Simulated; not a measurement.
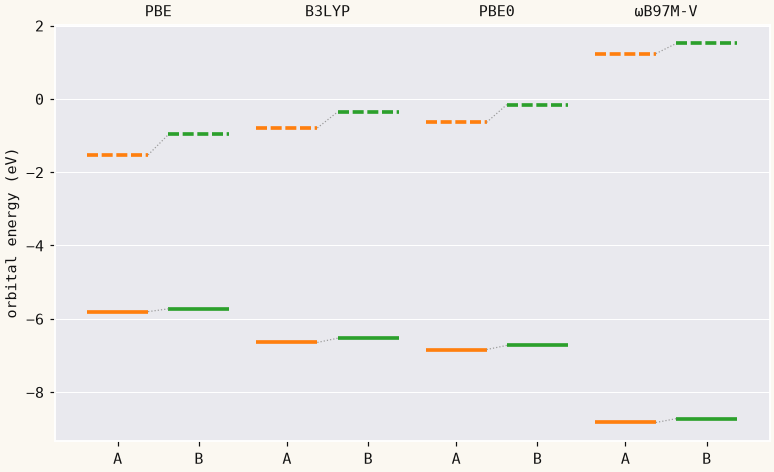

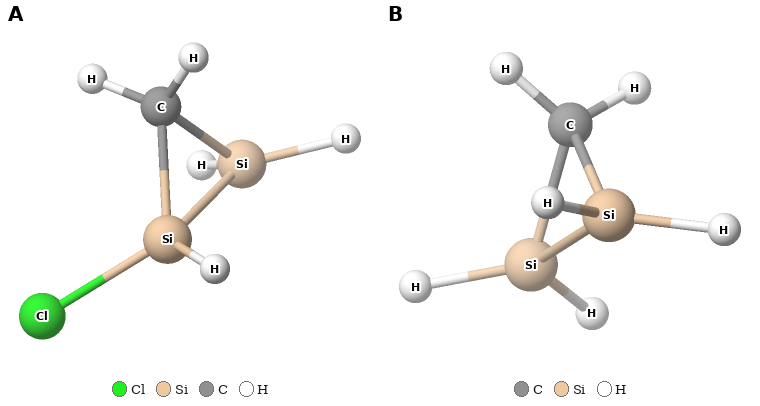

One change: A, CH₅ClSi₂ (SMILES Cl[Si@@H]1C[SiH2]1), becomes B, CH₆Si₂ (SMILES C1[SiH2][SiH2]1). Cl on Si is replaced by H. HOMO (solid) and LUMO (dashed) computed in def2-TZVPP at PBE0-D4/def2-TZVP geometries, both minima by their frequencies, gas phase. Empty levels above zero depend strongly on the basis.

What does the change do to HOMO and LUMO?

PBE: the HOMO rises by 0.08 eV, the LUMO rises by 0.56 eV, and the separation goes from 4.28 to 4.76 eV. B3LYP: the HOMO rises by 0.12 eV, the LUMO rises by 0.44 eV, and the separation goes from 5.85 to 6.18 eV. PBE0: the HOMO rises by 0.11 eV, the LUMO rises by 0.49 eV, and the separation goes from 6.20 to 6.57 eV. ωB97M-V: the HOMO rises by 0.10 eV, the LUMO rises by 0.28 eV, and the separation goes from 10.07 to 10.24 eV.

Do the functionals agree on the effect?

They agree on the direction for both levels; the HOMO shift lies between 0.08 and 0.12 eV and the LUMO shift between 0.28 and 0.56 eV, while the separations themselves differ by up to 5.8 eV between functionals.
